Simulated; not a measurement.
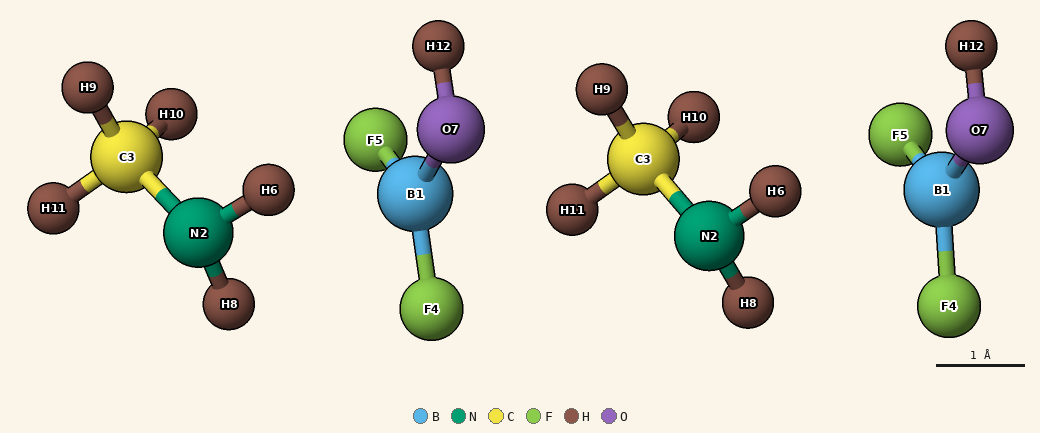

Two geometries of CH6BF2NO, drawn at one scale. One is the start of a relaxation, the other its converged end. The picture is a ball-and-stick view, seen face on.

Computed with an electronic-structure code, RKS PBE-D4/6-31G*. (no spin polarisation; force threshold 0.03 eV/Å; at most 50 steps)

> Which of the two is the end point?

The right one is the relaxed one. The run was meant to prepare an end point of a later path (reaction) calculation, from a guessed geometry; whether the relaxed structure still is that end point isn't judged here. The energy falls by 0.091 eV in 8 geometry steps. Largest force component: 1.7 eV/Å at the start, 0.017 eV/Å at the end. The atom that moves furthest after the best rigid fit is H6 (0.20 Å). Largest moves by element: H 0.20 Å, O 0.13 Å, N 0.13 Å, B 0.09 Å, F 0.08 Å, C 0.04 Å. Some distances before and after: B1–O7 1.432 → 1.364 Å, B1–F5 1.339 → 1.344 Å, B1–F4 1.331 → 1.335 Å. Among the angles between lasting bonds that change: B1–O7–H12 108.7° → 110.8°.

Limits of the set-up: the start holds two separate molecules, 2.3 Å apart at their closest, whose relative position is a soft coordinate.

The PBE-D4/6-31G* relaxation behind this (12 atoms in its input) needed 23 s of wall time on 2 threads of Intel Xeon Platinum 8259CL (Skylake/Cascade Lake), with a peak memory of 0.2 GiB. The host was shared with other jobs. The program was a development build.
